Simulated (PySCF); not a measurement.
# C₄H₁₁NOSi (SMILES C=N[SiH2]OC(C)C): what the fields show

Input file:

```
{"job": {"kind": "uv", "xc": "PBE0", "basis": "def2-SVPD", "nstates": 8, "ntriplets": 3}, "charge": 0, "multiplicity": 1}
C      3.371509    -0.475374    -0.215026
N      2.213349    -0.295132     0.206041
Si     1.220709     1.103038     0.455318
O     -0.210888     0.914367    -0.261280
C     -1.229527    -0.030124    -0.054215
C     -0.933827    -1.307722    -0.833726
C     -2.550124     0.602524    -0.485363
H      3.780846    -1.483628    -0.244616
H      4.039776     0.317041    -0.568185
H      1.611482     2.360952    -0.167203
H      1.137933     1.131849     1.917768
H     -1.279517    -0.270371     1.017601
H      0.016395    -1.720916    -0.506302
H     -0.868376    -1.084657    -1.895988
H     -1.721490    -2.038423    -0.670619
H     -2.509515     0.857157    -1.541453
H     -3.372037    -0.087034    -0.313664
H     -2.725457     1.512770     0.082609
```

Command:

```sh
OMP_NUM_THREADS=1 python probes_run.py task.json out
```

Geometry: GFN2-xTB.

The calculation used PySCF 2.14.0, PBE0/def2-SVPD, SCF density, gas phase.

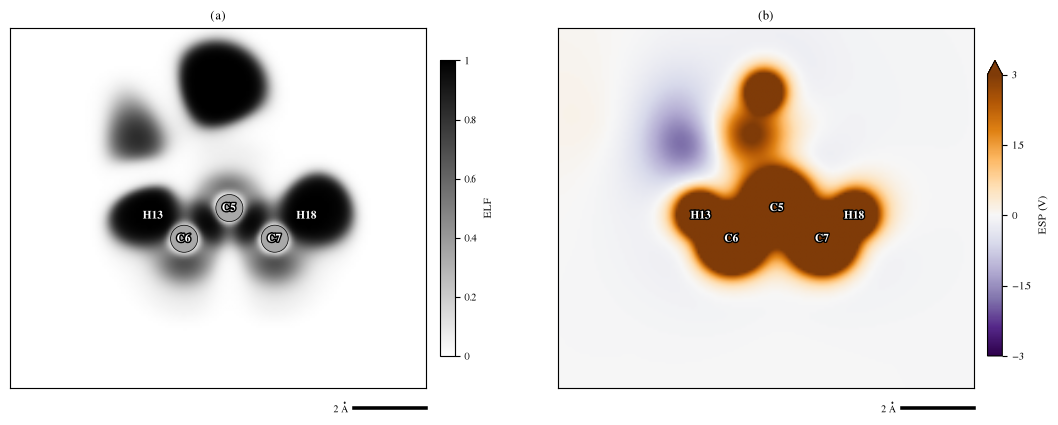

Figure 1. (a) ELF; (b) molecular electrostatic potential on the plane of atoms C5, C6 and H13. Grey discs cover the atomic cores in the ELF map.

> Interpret the plot.

- The plane passes through C and H nuclei.
- C–C (1.53 Å): the ELF peaks at about 0.95 between the atoms; a shared electron pair.
- C–H (1.09 Å): the ELF climbs to about 1 towards the hydrogen, as it does in any bond to H: a covalent bond by its length.
- In this plane, outside the dense part of the molecule, the potential is most negative (−1.8 V) near N2, which lies off the plane.

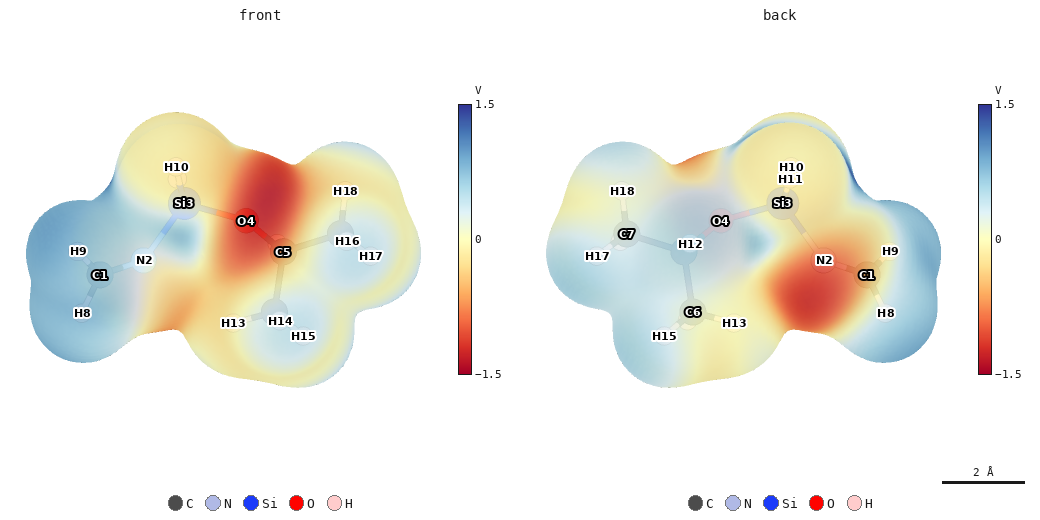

Figure 2. The molecular electrostatic potential painted on the density surface at 0.002 e/bohr³, seen from the front and from behind; the colour scale runs from red (negative) to blue (positive).

> Describe the electrostatic potential map.

The most negative region (about −1.3 V) lies over N2 and O4, the most positive (about +1.2 V) over Si3.

The TDDFT PBE0/def2-SVPD run behind this (18 atoms in its input) needed 99 s of wall time on one thread of Arm Neoverse N1, with a peak memory of 0.88 GiB. The host was shared with other jobs, which can slow a run.
